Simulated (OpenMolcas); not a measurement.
# HCl (hydrogen chloride): a chain of runs

Aim: a series of 9 runs (HF/3-21G, CASSCF(8,5)/3-21G, CASPT2(8,5)/3-21G, CASPT2[IPEA 0](8,5)/3-21G, SC-NEVPT2(8,5)/3-21G, PC-NEVPT2(8,5)/3-21G, MC-PDFT[tPBE](8,5)/3-21G, MRCI(8,5)/3-21G, and more) of HCl (hydrogen chloride). 

The results are computed with OpenMolcas 26.06.

2 further runs of the same task are left out: 2 set aside as unsound or not needed.

## Step 1: The system as given

HCl has 2 atoms, charge 0, and is taken as a singlet. SMILES: `Cl`. The Cl1–H2 distance was set to 2.238 Å, away from the relaxed value.

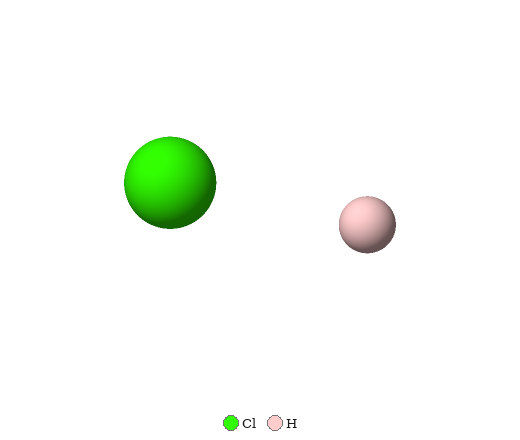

Viewed from a chosen angle; chlorine green, hydrogen pink.

## Step 2: The energy at HF/3-21G (run 1)

Contents of mol.xyz:

```xyz
2

Cl     1.365013    -0.446254     0.702007
H     -0.546000     0.178500    -0.280800
```

Contents of step1.input:

```
* ClH Hartree-Fock
>>> EXPORT MOLCAS_PRINT=2

&GATEWAY
  BASLIB=$CurrDir
  COORD=mol.xyz
  BASIS=3-21G
  GROUP=NoSym

&SEWARD

&SCF
  PRORBITALS=1 1
```

The basis set 3-21G is read from a file made from the Basis Set Exchange's data (not shown).

On the command line:

```
$ export MOLCAS_MEM=1860
$ pymolcas step1.input > step1.log
```

What it wrote:

```text
--- Start Module: gateway ---
[...]
--- Stop Module: gateway /rc=_RC_ALL_IS_WELL_ ---
--- Start Module: seward ---
[...]
      Basis functions           15
--- Stop Module: seward /rc=_RC_ALL_IS_WELL_ ---
--- Start Module: scf ---
[...]
       Convergence after   8 Iterations
[...]
::    Total SCF energy                               -457.7350423105
[...]
      Total spin, S                                     0.0000000000
[...]
      Total electronic charge=   18.000000
      Total            charge=   -0.000000
[...]
      Dipole Moment (debye):
      Origin of the operator (angstrom)=    1.3115   -0.4288    0.6745
                   X= -2.3359E+00               Y=  7.6366E-01               Z= -1.2013E+00           Total=  2.7355E+00
      Quadrupole Moment (debye*angstrom):
[...]
--- Stop Module: scf /rc=_RC_ALL_IS_WELL_ ---
[...]
```

Run time: 1.5 s. Hardware: 1 thread of Arm Neoverse V1, shared host; peak memory 0.37 GiB.

## Step 3: The energy at CASSCF(8,5)/3-21G (run 2)

mol.xyz is that of step 2.

Contents of step2.input:

```
* ClH CASSCF
>>> EXPORT MOLCAS_PRINT=2

&gateway
 baslib = $CurrDir
 coord = mol.xyz
 basis = 3-21G
 group = NoSym

&seward

&rasscf
 fileorb = $CurrDir/step1.ScfOrb
 spin = 1
 nactel = 8 0 0
 inactive = 5
 ras2 = 5
 orblisting = Nothing
 orbappear = Compact
```

The basis set 3-21G is read from a file made from the Basis Set Exchange's data (not shown).

On the command line:

```
$ export MOLCAS_MEM=1860
$ pymolcas step2.input > step2.log
```

What it wrote:

```text
--- Start Module: gateway ---
[...]
--- Stop Module: gateway /rc=_RC_ALL_IS_WELL_ ---
--- Start Module: seward ---
[...]
      Basis functions           15
--- Stop Module: seward /rc=_RC_ALL_IS_WELL_ ---
--- Start Module: rasscf ---
[...]
      Number of active orbitals                  5
[...]
      Spin quantum number                      0.0
[...]
      Active orbitals                            5
[...]
      Number of CSFs                            15
[...]
      Number of root(s) required                 1
[...]
      Convergence after  7 iterations
[...]
      printout of CI-coefficients larger than  0.05 for root  1
      energy=    -457.805200
      conf/sym  11111     Coeff  Weight
             1  22220  -0.91752 0.84183
             4  22202   0.39724 0.15780
      Natural orbitals and occupation numbers for root  1
      sym 1:   1.999618   1.999828   1.999828   1.684395   0.316331
      ************************************************************************************************************************
      *                                                    Final results                                                     *
[...]
::    RASSCF root number  1 Total energy:   -457.80520031
[...]
      Total electronic charge=   18.000000
      Total            charge=   -0.000000
[...]
      Dipole Moment (debye):
      Origin of the operator (angstrom)=    1.3115   -0.4288    0.6745
                   X= -7.6601E-01               Y=  2.5043E-01               Z= -3.9395E-01           Total=  8.9704E-01
      Quadrupole Moment (debye*angstrom):
[...]
--- Stop Module: rasscf /rc=_RC_ALL_IS_WELL_ ---
[...]
```

Run time: 1.6 s. Hardware: 1 thread of Arm Neoverse V1, shared host; peak memory 0.37 GiB.

## Step 4: The energy at CASPT2(8,5)/3-21G (run 3)

mol.xyz is that of step 3.

Contents of step3.input:

```
>>> EXPORT MOLCAS_PRINT=2

&gateway
  baslib=$CurrDir
  coord=mol.xyz
  basis=3-21G
  group=NoSym

&seward

&rasscf
  fileorb=$CurrDir/step2.RasOrb
  spin=1
  nactel=8 0 0
  inactive=5
  ras2=5
  orblisting=Nothing
  orbappear=Compact

&caspt2
  ipea=0.25
  imaginary=0.1
  frozen=5
```

The basis set 3-21G is read from a file made from the Basis Set Exchange's data (not shown).

On the command line:

```
$ export MOLCAS_MEM=1860
$ pymolcas step3.input > step3.log
```

What it wrote:

```text
--- Start Module: gateway ---
[...]
--- Stop Module: gateway /rc=_RC_ALL_IS_WELL_ ---
[...]
      Basis functions           15
[...]
--- Start Module: rasscf ---
[...]
      Number of active orbitals                  5
[...]
      Spin quantum number                      0.0
[...]
      Active orbitals                            5
[...]
      Number of CSFs                            15
[...]
      Number of root(s) required                 1
[...]
      Convergence after  4 iterations
[...]
      printout of CI-coefficients larger than  0.05 for root  1
      energy=    -457.805200
      conf/sym  11111     Coeff  Weight
             1  22220  -0.91752 0.84183
             4  22202   0.39724 0.15780
      Natural orbitals and occupation numbers for root  1
      sym 1:   1.999618   1.999828   1.999828   1.684395   0.316331
      ************************************************************************************************************************
      *                                                    Final results                                                     *
[...]
::    RASSCF root number  1 Total energy:   -457.80520031
[...]
      Total electronic charge=   18.000000
      Total            charge=   -0.000000
[...]
      Dipole Moment (debye):
      Origin of the operator (angstrom)=    1.3115   -0.4288    0.6745
                   X= -7.6601E-01               Y=  2.5043E-01               Z= -3.9395E-01           Total=  8.9704E-01
      Quadrupole Moment (debye*angstrom):
[...]
--- Stop Module: rasscf /rc=_RC_ALL_IS_WELL_ ---
--- Start Module: caspt2 ---
[...]
 ###    WARNING: User changed nr of frozen orbitals.                         ###
 ###############################################################################
[...]
      E2 (Variational):          -0.0326502785
      Total energy:            -457.8378505921
[...]
      Reference weight:           0.98736
[...]
::    CASPT2 Root  1     Total energy:   -457.83785059
[...]
--- Stop Module: caspt2 /rc=_RC_ALL_IS_WELL_ ---
[...]
```

Wall time 1.6 s (1 thread of Arm Neoverse V1, shared host); peak memory 0.37 GiB.

Runs 4 to 8 aren't shown in full; the table further down has their settings and results.

## Step 5: The energy at MRACPF(8,5)/3-21G (run 9)

mol.xyz is that of step 4.

Contents of step9.input:

```
>>> EXPORT MOLCAS_PRINT=2

&gateway
  baslib
  $CurrDir
  coord
  mol.xyz
  basis
  3-21G
  group
  NoSym

&seward

&rasscf
  fileorb
  $CurrDir/step2.RasOrb
  spin
  1
  nactel
  8 0 0
  inactive
  5
  ras2
  5
  orblisting
  Nothing
  orbappear
  Compact

&motra
  lumorb
  frozen
  5

&guga
  electrons
  8
  spin
  1
  inactive
  0
  active
  5
  ciall
  1

&mrci
  acpf
```

The basis set 3-21G is read from a file made from the Basis Set Exchange's data (not shown).

On the command line:

```
$ export MOLCAS_MEM=1860
$ pymolcas step9.input > step9.log
```

What it wrote:

```text
--- Start Module: gateway ---
[...]
--- Stop Module: gateway /rc=_RC_ALL_IS_WELL_ ---
[...]
      Basis functions           15
[...]
      Number of active orbitals                  5
[...]
      Spin quantum number                      0.0
[...]
      Active orbitals                            5
[...]
      Number of CSFs                            15
[...]
      Number of root(s) required                 1
[...]
      Convergence after  4 iterations
[...]
      printout of CI-coefficients larger than  0.05 for root  1
      energy=    -457.805200
      conf/sym  11111     Coeff  Weight
             1  22220  -0.91752 0.84183
             4  22202   0.39724 0.15780
      Natural orbitals and occupation numbers for root  1
      sym 1:   1.999618   1.999828   1.999828   1.684395   0.316331
      ************************************************************************************************************************
      *                                                    Final results                                                     *
[...]
::    RASSCF root number  1 Total energy:   -457.80520031
[...]
      Dipole Moment (debye):
      Origin of the operator (angstrom)=    1.3115   -0.4288    0.6745
                   X= -7.6601E-01               Y=  2.5043E-01               Z= -3.9395E-01           Total=  8.9704E-01
      Quadrupole Moment (debye*angstrom):
[...]
      *** WARNING: Default frozen orbitals is overwritten by user input.
      *** Default values:   5
[...]
--- Start Module: guga ---
[...]
--- Stop Module: guga /rc=_RC_ALL_IS_WELL_ ---
--- Start Module: mrci ---
[...]
       USE THE DEFAULT ACPF G-VALUE GFAC=  0.25000000000000000
[...]
    MR ACPF CALCULATION.
[...]
            REFERENCE CI ENERGY:  -457.80520031
[...]
        ACPF CORRELATION ENERGY:    -0.03788246
                    ACPF ENERGY:  -457.84308277
[...]
      Total electronic charge=   18.000000
      Total            charge=   -0.000000
[...]
  ACPF State   1     Total energy:   -457.84308277
[...]
--- Stop Module: mrci /rc=_RC_ALL_IS_WELL_ ---
[...]
```

Run time: 1.7 s. Hardware: 1 thread of Arm Neoverse V1, shared host; peak memory 0.37 GiB.

## Step 6: All runs side by side

```csv
run,level,active rule,inactive,energy (Eh),dipole moment (D) of the reference,wall time
1,HF/3-21G,–,–,-457.735042,2.74,1.5 s
2,"CASSCF(8,5)/3-21G",full valence,5,-457.805200,0.90,1.6 s
3,"CASPT2(8,5)/3-21G",full valence,5,-457.837851,0.90,1.6 s
4,"CASPT2[IPEA 0](8,5)/3-21G",full valence,5,-457.838341,0.90,1.6 s
5,"SC-NEVPT2(8,5)/3-21G",full valence,5,-457.833027,0.90,1.6 s
6,"PC-NEVPT2(8,5)/3-21G",full valence,5,-457.833408,0.90,1.6 s
7,"MC-PDFT[tPBE](8,5)/3-21G",full valence,5,-458.267377,0.90,1.8 s
8,"MRCI(8,5)/3-21G",full valence,5,-457.842599,0.90,1.7 s
9,"MRACPF(8,5)/3-21G",full valence,5,-457.843083,0.90,1.7 s
```

## Step 7: Results

| quantity | value |
| --- | --- |
| run 9, MRACPF(8,5)/3-21G: total energy | -457.84308 Eh |
| run 9, MRACPF(8,5)/3-21G: dipole moment (CASSCF density) | 0.90 D |

In words: Below the HF energy at the same shape and in the same basis (3-21G): CASSCF(8,5) -70.2 mEh; CASPT2(8,5) -102.8 mEh; CASPT2[IPEA 0](8,5) -103.3 mEh; SC-NEVPT2(8,5) -98.0 mEh; PC-NEVPT2(8,5) -98.4 mEh; MRCI(8,5) -107.6 mEh. Active-space methods hold only the correlation inside their space unless a perturbation or CI step follows. All runs together took 15 s, the longest 1.8 s.
